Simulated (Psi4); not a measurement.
**A workflow on C3H11AlO (SMILES C[Al-](C)(C)[OH2+])**

Wanted: a geometry optimisation (PBE0-D4/def2-SVP), then the harmonic vibrations of C3H11AlO. 

The calculation is run with Psi4 1.11.

### Step 1. Starting point

C3H11AlO: 16 atoms, total charge 0, spin state singlet. SMILES: `C[Al-](C)(C)[OH2+]`. Geometry: relaxed at PBE0-D4/def2-TZVP. This is one conformer, not always the lowest. The run starts from this shape.

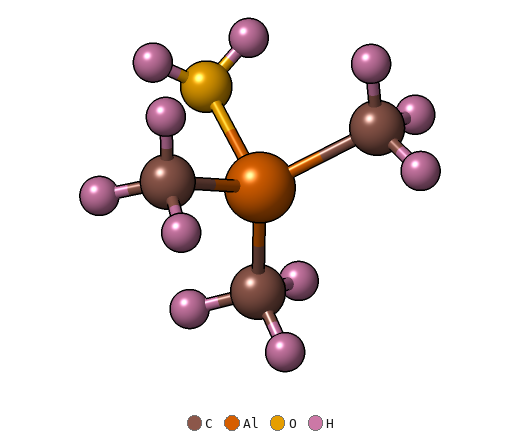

The structure, seen from a chosen angle (carbon brown, aluminium orange, oxygen amber, hydrogen pink).

### Step 2. A geometry optimisation at PBE0-D4/def2-SVP (density fitting) (run 1)

The input, job.py:

```python
import psi4

psi4.set_memory(1600000000)
psi4.set_num_threads(1)
psi4.set_output_file('output.dat', False)

mol = psi4.geometry("""
0 1
C     -1.20560747     1.36647986    -3.23655283
Al     0.16172276    -0.26556321    -0.16172276
C      3.21051240     1.23658008     1.39930440
C     -0.39825978    -3.91388737     0.26934266
O     -2.39662626     1.28242484     2.31980889
H     -1.10690708     3.43567327    -3.18749554
H     -0.13048559     0.78355604    -4.90811007
H     -3.17324701     0.84206196    -3.62396558
H      3.48380460     0.64987681     3.36855020
H      3.22632941     3.30817345     1.35499032
H      4.91617920     0.63133860     0.39230714
H     -0.03136945    -4.54520707     2.20566944
H      0.85814353    -5.01093007    -0.95862027
H     -2.33137402    -4.47746039    -0.20821002
H     -1.52848608     2.30907525     3.54811198
H     -3.55432918     2.36778904     1.42655425
units bohr
""")

psi4.set_options({
    'reference': 'rks',
    'geom_maxiter': 60,
})

E = psi4.optimize('pbe0-d4/def2-SVP')
print('E =', round(E, 9))
print(mol.to_string(dtype='xyz', units='Angstrom'))
```

Command:

```
python job.py
```

output.dat:

```text
Psi4 1.11 release

gradient() will perform analytic gradient computation.

   => Loading Basis Set <=

    Name: DEF2-SVP
    Role: ORBITAL
    Keyword: BASIS

   => PBE0-D4(BJ,EEQ)ATM: Empirical Dispersion <=

        a1 =       0.400856
        a2 =       5.029288
       alp =      16.000000
        s6 =       1.000000
        s8 =       1.200655
        s9 =       1.000000
        ga =       3.000000
        gc =       2.000000
        wf =       6.000000

         ---------------------------------------------------------
                                   SCF
                              RKS Reference
                        1 Threads,   1525 MiB Core
         ---------------------------------------------------------

  ==> Geometry <==

    Molecular point group: c1
    Full point group: C1

    Geometry (in Bohr), charge = 0, multiplicity = 1:

       Center              X                  Y                   Z               Mass
    ------------   -----------------  -----------------  -----------------  -----------------
         C           -1.049522719933     1.389649432537    -3.384582322449    12.000000000000
         AL           0.317807510067    -0.242393637463    -0.309752252449    26.981538530000
         C            3.366597150067     1.259749652537     1.251274907551    12.000000000000
[... 12 lines of this table left out ...]
         H           -3.398244429933     2.390958612537     1.278524757551     1.007825032230

  Running in c1 symmetry.

  Rotational constants: A =      0.09557  B =      0.09477  C =      0.08538 [cm^-1]
  Rotational constants: A =   2865.19061  B =   2841.17672  C =   2559.73654 [MHz]
  Nuclear repulsion =  235.999177358472423

  Charge       = 0
  Multiplicity = 1
  Electrons    = 50
  Nalpha       = 25
  Nbeta        = 25

  ==> Algorithm <==

  SCF Algorithm Type is DF.
  DIIS enabled.
  MOM disabled.
  Fractional occupation disabled.
  Guess Type is SAD.
  Energy threshold   = 1.00e-08
  Density threshold  = 1.00e-08
  Integral threshold = 1.00e-12

  ==> Primary Basis <==

  Basis Set: DEF2-SVP
    Blend: DEF2-SVP
    Number of shells: 65
    Number of basis functions: 129
    Number of Cartesian functions: 134
    Spherical Harmonics?: true
    Max angular momentum: 2

  ==> DFT Potential <==

   => LibXC <=

    Version 7.1.2

   => Composite Functional: PBE0-D4BJEEQATM <=

    PBE0-d4bjeeqatm Hyb-GGA Exchange-Correlation Functional

    Deriv               =              1
    GGA                 =           TRUE
    Meta                =          FALSE

    Exchange Hybrid     =           TRUE
    MP2 Hybrid          =          FALSE

   => Exchange Functionals <=

    0.7500   Perdew, Burke & Ernzerhof

   => Exact (HF) Exchange <=

    0.2500               HF

   => Correlation Functionals <=

    1.0000   Perdew, Burke & Ernzerhof

   => LibXC Density Thresholds  <==

    XC_HYB_GGA_XC_PBEH:  1.00E-15

   => Molecular Quadrature <=

    Radial Scheme          =       TREUTLER
    Pruning Scheme         =           NONE
    Nuclear Scheme         =       TREUTLER

    Blocking Scheme        =         OCTREE
    BS radius alpha        =              1
    Pruning alpha          =              1
    Radial Points          =             75
    Spherical Points       =            302
    Total Points           =         342657
    Total Blocks           =           2562
    Max Points             =            256
    Max Functions          =            127
    Weights Tolerance      =       1.00E-15

   => Loading Basis Set <=

    Name: (DEF2-SVP AUX)
    Role: JKFIT
    Keyword: DF_BASIS_SCF

  ==> Integral Setup <==

  DFHelper Memory: AOs need 0.083 GiB; user supplied 0.258 GiB.
  SCF_SUBTYPE=INCORE selected. In-core MEM_DF algorithm will be used.
  Using in-core AOs.

  ==> MemDFJK: Density-Fitted J/K Matrices <==

    J tasked:                   Yes
    K tasked:                   Yes
    wK tasked:                   No
    Memory [MiB]:               264
    Algorithm:                 Core
    Schwarz Cutoff:           1E-12
    Mask sparsity (%):       2.1754
    Fitting Condition:        1E-10

   => Auxiliary Basis Set <=

  Basis Set: (DEF2-SVP AUX)
    Blend: DEF2-UNIVERSAL-JKFIT
    Number of shells: 204
    Number of basis functions: 628
    Number of Cartesian functions: 735
    Spherical Harmonics?: true
    Max angular momentum: 4

  Cached 100.0% of DFT collocation blocks in 0.859 [GiB].

  Minimum eigenvalue in the overlap matrix is 1.1247334616E-02.
  Reciprocal condition number of the overlap matrix is 1.9534837648E-03.
    Using symmetric orthogonalization.

  ==> Pre-Iterations <==

  SCF Guess: Superposition of Atomic Densities via on-the-fly atomic UHF (no occupation information).

   -------------------------
    Irrep   Nso     Nmo
   -------------------------
     A        129     129
   -------------------------
    Total     129     129
   -------------------------

  ==> Iterations <==

                           Total Energy        Delta E     RMS |[F,P]|

   @DF-RKS iter SAD:  -437.00977716642331   -4.37010e+02   0.00000e+00
[... 3 lines left out ...]
   @DF-RKS iter   4:  -438.06873015496205   -8.08120e-04   4.20126e-04 DIIS/ADIIS
[... 3 lines left out ...]
   @DF-RKS iter   8:  -438.06992018975336   -2.02101e-09   1.14686e-07 DIIS
[... 3 lines left out ...]
  Energy and wave function converged.
[... 37 lines left out ...]
    One-Electron Energy =               -1071.1153158744857592
[... 3 lines left out ...]
    VV10 Nonlocal Energy =                  0.0000000000000000
[... 17 lines left out ...]
 Dipole Z            :          1.7754640           -0.9430522            0.8324118
[... 128 lines left out ...]
	   Step    Total Energy     Delta E     Max Force     RMS Force      Max Disp      RMS Disp   ~
[... 141 lines left out ...]
   @DF-RKS iter   0:  -438.04605831599611   -4.38046e+02   2.83682e-04
[... 3 lines left out ...]
   @DF-RKS iter   4:  -438.07038521275490   -4.18526e-08   1.31495e-06 DIIS
[... 3 lines left out ...]
   @DF-RKS iter   8:  -438.07038522375137   -3.18323e-12   2.62460e-09 DIIS
[... 17 lines left out ...]
    Nuclear Repulsion Energy =            235.1636303960641214
[... 3 lines left out ...]
    Empirical Dispersion Energy =          -0.0089559890768504
[... 17 lines left out ...]
 Dipole Y            :          0.7130442            0.3976810            1.1107252
[... 93 lines left out ...]
	Measures of convergence in internal coordinates in au.
[... 107 lines left out ...]
                           Total Energy        Delta E     RMS |[F,P]|
[... 4 lines left out ...]
   @DF-RKS iter   3:  -438.07039466160415   -9.19952e-08   1.09017e-06 DIIS
[... 3 lines left out ...]
   @DF-RKS iter   7:  -438.07039467100026   -3.24007e-12   2.38197e-09 DIIS
[... 17 lines left out ...]
    Nuclear Repulsion Energy =            235.0988583084619563
[... 3 lines left out ...]
    Empirical Dispersion Energy =          -0.0089520709993976
[... 17 lines left out ...]
 Dipole Y            :          0.7116315            0.3981882            1.1098197
[... 93 lines left out ...]
	Measures of convergence in internal coordinates in au.
[... 113 lines left out ...]
                           Total Energy        Delta E     RMS |[F,P]|
[... 4 lines left out ...]
   @DF-RKS iter   3:  -438.07039968492211   -1.68741e-07   1.17953e-06 DIIS
[... 3 lines left out ...]
   @DF-RKS iter   7:  -438.07039969786666    2.38742e-12   4.50569e-09 DIIS
[... 17 lines left out ...]
    Nuclear Repulsion Energy =            235.0591162942380379
[... 3 lines left out ...]
    Empirical Dispersion Energy =          -0.0089493723633270
[... 17 lines left out ...]
 Dipole Y            :          0.7125700            0.3957884            1.1083584
[... 93 lines left out ...]
	Measures of convergence in internal coordinates in au.
[... 107 lines left out ...]
                           Total Energy        Delta E     RMS |[F,P]|
[... 4 lines left out ...]
   @DF-RKS iter   3:  -438.07040071677119   -2.50485e-08   8.32615e-07 DIIS
[... 3 lines left out ...]
  Energy and wave function converged.
[... 17 lines left out ...]
    One-Electron Energy =               -1069.2604148007283129
[... 3 lines left out ...]
    VV10 Nonlocal Energy =                  0.0000000000000000
[... 17 lines left out ...]
 Dipole Z            :          1.8408504           -0.9936573            0.8471931
[... 97 lines left out ...]
	   Step    Total Energy     Delta E     Max Force     RMS Force      Max Disp      RMS Disp
[... 93 lines left out ...]
   @DF-RKS iter   0:  -438.07069321452769   -4.38071e+02   2.15268e-05
[... 3 lines left out ...]
   @DF-RKS iter   4:  -438.07040168528022   -1.15058e-08   1.78451e-07 DIIS
[... 3 lines left out ...]
  Energy and wave function converged.
[... 18 lines left out ...]
    Virtual:

      26A      0.006463    27A      0.060274    28A      0.079893
      29A      0.105329    30A      0.113717    31A      0.126476
      32A      0.142037    33A      0.145082    34A      0.151858
[... 31 lines of this table left out ...]
     128A      3.454343   129A      3.779323

    Final Occupation by Irrep:
              A
    DOCC [    25 ]
    NA   [    25 ]
    NB   [    25 ]

  @DF-RKS Final Energy:  -438.07040168554238

   => Energetics <=

    Nuclear Repulsion Energy =            235.0600742908897018
    One-Electron Energy =               -1069.2682818615717224
    Two-Electron Energy =                 431.9707194231132235
    DFT Exchange-Correlation Energy =     -35.8239643732603383
    Empirical Dispersion Energy =          -0.0089491647132606
    VV10 Nonlocal Energy =                  0.0000000000000000
    Total Energy =                       -438.0704016855423788

Computation Completed

Properties will be evaluated at   0.000000,   0.000000,   0.000000 [a0]

Properties computed using the SCF density matrix

 Multipole Moments:

 ------------------------------------------------------------------------------------
     Multipole            Electronic (a.u.)      Nuclear  (a.u.)        Total (a.u.)
 ------------------------------------------------------------------------------------

 L = 1.  Multiply by 2.5417464519 to convert [e a0] to [Debye]
 Dipole X            :         -1.9200201            1.0597632           -0.8602569
 Dipole Y            :          0.7191127            0.3897522            1.1088648
 Dipole Z            :          1.8496639           -0.9991903            0.8504736
 Magnitude           :                                                    1.6410144

 ------------------------------------------------------------------------------------

	total time  =         11 seconds =       0.18 minutes

         ------------------------------------------------------------
                                   SCF GRAD
         ------------------------------------------------------------

  ==> Geometry <==

    Molecular point group: c1
    Full point group: C1

    Geometry (in Bohr), charge = 0, multiplicity = 1:

       Center              X                  Y                   Z               Mass
    ------------   -----------------  -----------------  -----------------  -----------------
         C           -1.038014234352     1.392023422845    -3.393302091560    12.000000000000
         AL           0.310176873206    -0.245623978114    -0.302438012539    26.981538530000
         C            3.375657930217     1.262664047209     1.240685701893    12.000000000000
[... 12 lines of this table left out ...]
         H           -3.425329011970     2.410702051354     1.307569971555     1.007825032230

  Nuclear repulsion =  235.060074290889702

   => Molecular Quadrature <=

    Radial Scheme          =       TREUTLER
    Pruning Scheme         =           NONE
    Nuclear Scheme         =       TREUTLER

    Blocking Scheme        =         OCTREE
    BS radius alpha        =              1
    Pruning alpha          =              1
    Radial Points          =             75
    Spherical Points       =            302
    Total Points           =         342824
    Total Blocks           =           2558
    Max Points             =            256
    Max Functions          =            127
    Weights Tolerance      =       1.00E-15

  -Total Gradient:
     Atom            X                  Y                   Z
    ------   -----------------  -----------------  -----------------
       1        0.000002977164     0.000002009189     0.000036214586
       2        0.000043103346    -0.000041789285    -0.000043344943
       3       -0.000036503484     0.000001221904    -0.000002986118
[... 12 lines of this table left out ...]
      16        0.000023396001    -0.000038974195    -0.000010640321

	total time  =          4 seconds =       0.07 minutes

    			-----------------------------------------

    			 OPTKING 3.0: for geometry optimizations

    			        with contributions from

    			-----------------------------------------

	                            ===> Fragment 1 <==

	 Z (Atomic Numbers)          Masses                          Geom
	       6.000000            12.000000         -1.03801423  1.39202342 -3.39330209
	      13.000000            26.981539          0.31017687 -0.24562398 -0.30243801
	       6.000000            12.000000          3.37565793  1.26266405  1.24068570
[... 12 lines of this table left out ...]
	       1.000000             1.007825         -3.42532901  2.41070205  1.30756997

	 - Coordinate -           - BOHR/RAD -       - ANG/DEG -
	 R(1,2)           =         3.748726           1.983741
	 R(1,6)           =         2.088081           1.104965
	 R(1,7)           =         2.087834           1.104834
[... 71 lines of this table left out ...]
	 D(5,2,4,14)      =         1.061853          60.839701

	        --- Internal Coordinate Step in ANG or DEG, aJ/ANG or AJ/DEG ---
	-------------------------------------------------------------------------------
	           Coordinate      Previous         Force          Change          New
	           ----------      --------        ------          ------        ------
	               R(1,2)       1.98374        0.00009        0.00004       1.98378
	               R(1,6)       1.10496       -0.00002       -0.00000       1.10496
	               R(1,7)       1.10483       -0.00006       -0.00001       1.10483
[... 71 lines of this table left out ...]
	          D(5,2,4,14)      60.83970       -0.00000        0.00288      60.84258
	-------------------------------------------------------------------------------

	                                 ==> Convergence Check <==

	Measures of convergence in internal coordinates in au.

	Criteria marked as inactive (o), active & met (*), and active & unmet ( ).

	----------------------------------------------------------------------------------------------
	   Step    Total Energy     Delta E     Max Force     RMS Force      Max Disp      RMS Disp
	----------------------------------------------------------------------------------------------
	  Convergence Criteria     1.00e-06 *    3.00e-04 *             o    1.20e-03 *             o
	----------------------------------------------------------------------------------------------
	     6    -438.07040169   -9.65e-07 *    5.12e-05 *    1.21e-05 o    6.33e-04 *    2.12e-04 o  ~
	----------------------------------------------------------------------------------------------

Next Geometry in Ang
	Fragment 1 (Ang)

	    C  -0.5491220692   0.7366824527  -1.7957342448
	   Al   0.1639950912  -0.1298299028  -0.1598888414
	    C   1.7864267363   0.6682341391   0.6563684306
[... 12 lines of this table left out ...]
	    H  -1.8130804432   1.2753278871   0.6923822999

    Final optimized geometry and variables:
    Molecular point group: c1
    Full point group: C1

    Geometry (in Bohr), charge = 0, multiplicity = 1:

    C           -1.038014234352     1.392023422845    -3.393302091560
    AL           0.310176873206    -0.245623978114    -0.302438012539
    C            3.375657930217     1.262664047209     1.240685701893
[... 12 lines of this table left out ...]
    H           -3.425329011970     2.410702051354     1.307569971555

[set-up sections that repeat, and orbital energies of the middle runs, are left out above]
```

Standard output:

```text
Optimizer: Optimization complete!
E = -438.070401686
16
0 1 AlC3H11O
C                    -0.549293477170     0.736627072088    -1.795658135772
Al                    0.164138532577    -0.129978611612    -0.160043303876
C                     1.786321247688     0.668173038515     0.656542599046
C                    -0.126523447108    -2.065980643188     0.062453027681
O                    -1.191870381925     0.697432977640     1.155234460811
H                    -0.493517585763     1.840050447214    -1.778544695130
H                     0.036189578243     0.420179724019    -2.677547511942
H                    -1.595296019322     0.459553581217    -2.020807107966
H                     1.952234236033     0.355343081388     1.703534245917
H                     1.802593603399     1.772761334038     0.632570842330
H                     2.686694422623     0.342768307286     0.105090297773
H                     0.072337264708    -2.410747661458     1.091726362911
H                     0.547507993481    -2.642267251994    -0.596180666140
H                    -1.154246800961    -2.374401469872    -0.195398870794
H                    -0.742951903179     1.244660603664     1.813534450927
H                    -1.812606052181     1.275688587292     0.691936230303
```

Wall time 1.9 min (1 thread of AMD EPYC 7R43 (Zen 3), shared host); peak memory 1.3 GiB.

Step by step:

```tsv
step	energy from the first frame kept (eV)	largest force (eV/Å)
0	0.0000	0.2876
1	-0.0127	0.0371
2	-0.0129	0.0189
3	-0.0130	0.0120
4	-0.0131	0.0069
5	-0.0131	0.0071
```

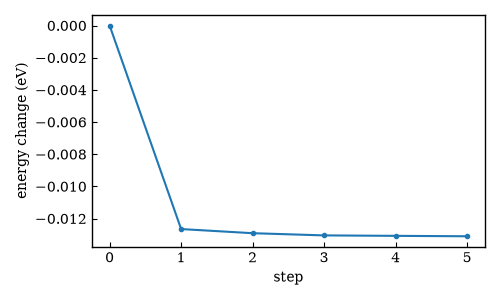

Energy along the run.

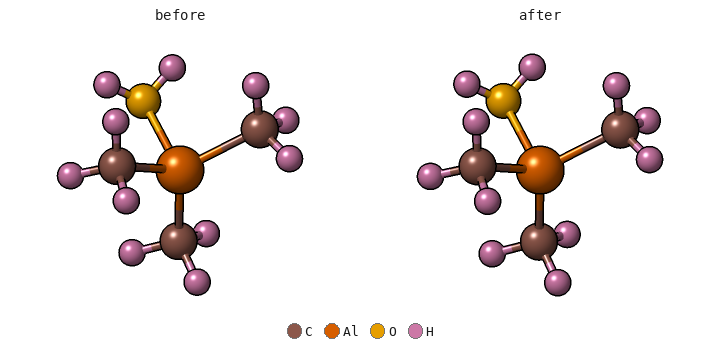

Before and after, at one scale.

After the run. Bond lengths: C1–Al2 1.984 Å, Al2–C3 1.984 Å, Al2–C4 1.970 Å, Al2–O5 2.062 Å, C1–H6 1.105 Å, C1–H7 1.105 Å, C1–H8 1.105 Å, C3–H9 1.105 Å, C3–H10 1.105 Å, C3–H11 1.105 Å, C4–H12 1.104 Å, C4–H13 1.105 Å, C4–H14 1.104 Å, O5–H15 0.967 Å, O5–H16 0.967 Å. Some angles: C1–Al2–C3 117.2°, C1–Al2–C4 118.0°, C1–Al2–O5 96.6°, C3–Al2–C4 118.0°, C3–Al2–O5 96.5°, C4–Al2–O5 103.0°, Al2–C1–H6 113.9°, Al2–C1–H7 110.0°, Al2–C1–H8 113.5°, Al2–C3–H9 113.5°.

(Part 1 of 2 ends here.)
